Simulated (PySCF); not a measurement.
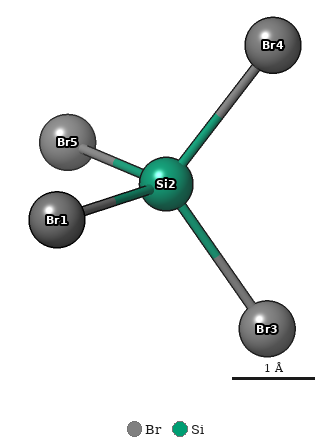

Fig. 1: The input geometry (ball-and-stick view, seen on its broad side; atoms are numbered from 1 in the order of the input).

Run report: SiBr₄, excited-state calculation

- system: SiBr₄ (tetrabromosilane), SMILES Br[Si](Br)(Br)Br
- method: TDDFT PBE0/def2-SVP, vertical, gas phase, core orbitals frozen in the response (PySCF 2.14.0)

The geometry comes from this level: GFN2-xTB. It belongs to a series of runs on one base structure; here: PBE0/def2-SVP; 12 states; aux def2-universal-jkfit.

### Output
```
final grid: 64224 points
cycle   1  E = -10583.6086420505  dE = -3.648e+00  |g| = 4.053e-01  |ddm| = 2.774e+00
cycle   2  E = -10583.5361231002  dE =  7.252e-02  |g| = 6.355e-01  |ddm| = 1.313e+00
cycle   3  E = -10583.6586049633  dE = -1.225e-01  |g| = 5.819e-02  |ddm| = 8.178e-01
cycle   4  E = -10583.6591194233  dE = -5.145e-04  |g| = 3.982e-03  |ddm| = 3.924e-02
cycle   5  E = -10583.6591212885  dE = -1.865e-06  |g| = 1.329e-03  |ddm| = 5.285e-03
cycle   6  E = -10583.6591215493  dE = -2.609e-07  |g| = 1.691e-04  |ddm| = 1.593e-03
cycle   7  E = -10583.6591215575  dE = -8.149e-09  |g| = 1.486e-05  |ddm| = 2.112e-04
cycle   8  E = -10583.6591215575  dE = -6.912e-11  |g| = 2.545e-06  |ddm| = 2.538e-05
converged SCF energy = -10583.6591215575

Static polarisability (au): isotropic 83.199, principal 83.186 83.197 83.215

Singlet excitations
state   eV       nm        f      main configurations
  1   5.6549    219.3   0.00000   H->L 0.99
  2   5.6552    219.2   0.00000   H-1->L 0.99
  3   5.6556    219.2   0.00000   H-2->L 0.99
  4   6.4718    191.6   0.04618   H-3->L 0.95
  5   6.4721    191.6   0.04620   H-4->L 0.95
  6   6.4722    191.6   0.04621   H-5->L 0.95
  7   6.6102    187.6   0.00000   H-6->L 0.93
  8   6.6107    187.6   0.00000   H-7->L 0.93
  9   7.2211    171.7   0.00000   H-2->L+1 0.26, H->L+2 0.22, H-1->L+3 0.16
 10   7.3005    169.8   0.00000   H->L+2 0.39, H-2->L+1 0.34, H-1->L+1 0.17
 11   7.3014    169.8   0.00000   H-1->L+3 0.26, H-2->L+1 0.24, H-1->L+1 0.19
 12   7.3018    169.8   0.00000   H->L+3 0.36, H-1->L+2 0.24, H-2->L+2 0.20
```

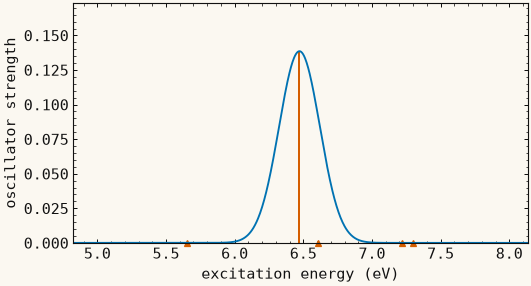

Fig. 2: Computed excitations as sticks (degenerate states added up, dark ones marked on the axis), with a Gaussian envelope of 0.35 eV full width at half maximum, scaled to the tallest. Of the 12 states the lowest lies at 5.66 eV (f = 0.000); the strongest line is at 6.47 eV, or 192 nm (f = 0.139, summed over 3 states that lie within 0.004 eV).

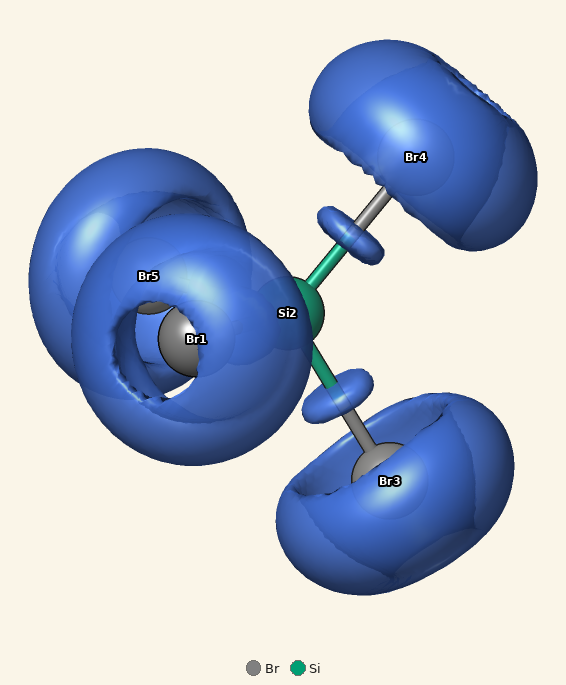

Fig. 3: Isosurface of the ELF at 0.8 (blue), seen face on. Core shells and regions of very low density are left out. Profiles from the grid: Si–Br (2.21 Å): the ELF peaks at about 0.85 between the atoms (a polar covalent bond).

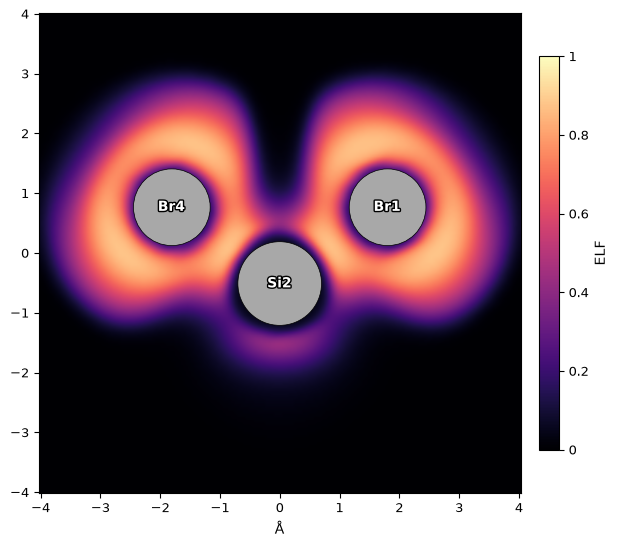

Fig. 4: Electron localisation function on the plane of atoms Br1, Si2 and Br4. Grey discs, where drawn, cover atomic cores. The section cuts through Br and Si sites. Si–Br (2.21 Å): the ELF peaks at about 0.85 between the atoms, which marks a polar covalent bond.

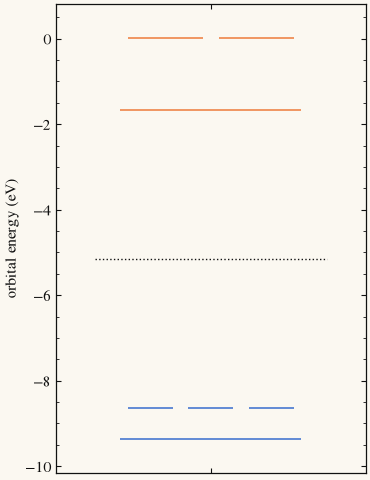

Fig. 5: Orbital energies near the frontier; the dotted line parts filled from empty levels, and levels within 0.02 eV of each other stand side by side. Highest filled −8.64 eV, lowest empty −1.67 eV, 6.97 eV apart.

This output came from the following input.

### The input
```
{"job": {"kind": "uv", "xc": "PBE0", "basis": "def2-SVP", "nstates": 12, "ntriplets": 0, "tda": false, "scf": {"aux": "def2-universal-jkfit"}}, "charge": 0, "multiplicity": 1}
Br     0.522347    -1.647560    -1.379629
Si     0.001754     0.000752    -0.003270
Br    -0.882864     1.667764    -1.152229
Br     1.825092     0.703199     1.027877
Br    -1.457707    -0.721302     1.490066
```

The first line tells a small driver script what to run in PySCF; the rest is the geometry in Å.

Launch command:
```bash
OMP_NUM_THREADS=1 python <driver script> task.json out
```

### Summary

```tsv
quantity	value
outcome	converged
total energy	−10583.659122 hartree
HOMO	−8.64 eV
LUMO	−1.67 eV
dipole moment	0.00 D
mean polarisability	83.20 a.u.
lowest excitation	5.65 eV
hardware	1 CPU thread, shared host
wall time	30 s
peak memory	0.71 GiB
```

### Notes

Settings chosen away from the usual ones: PBE0/def2-SVP; 12 states; aux def2-universal-jkfit. Spin–orbit coupling is left out, which matters for the heavy atoms.

Hardware used: one thread of Arm Neoverse V1. The machine was shared with other jobs.
